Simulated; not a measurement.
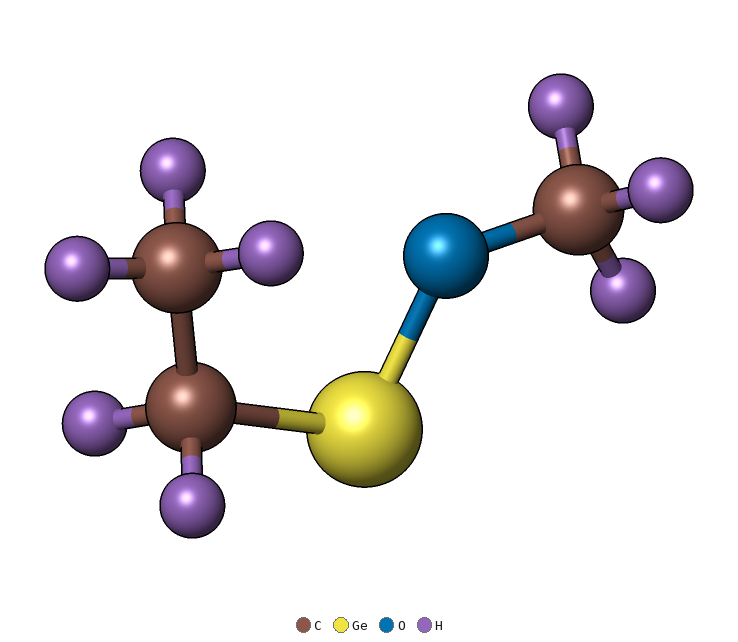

Simulated data, not a measurement (program: the program).

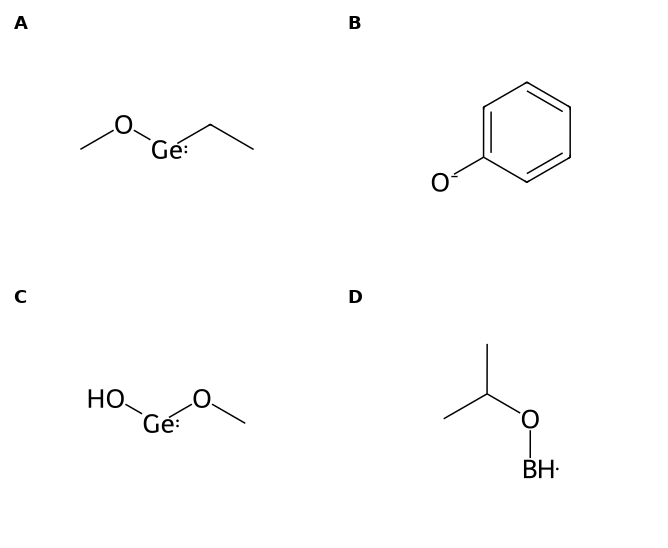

Which structural formula matches the 3D model?

A, `C[CH2][Ge][O]C`.

Timing: 4 timed runs behind this needed 6.5 to 26 s of wall time each, on 2 to 4 threads of AMD EPYC 7R13 or Intel Xeon Platinum 8488C, plus one NVIDIA H100 GPU for 2 of the runs. Shared hosts and GPUs; development build.
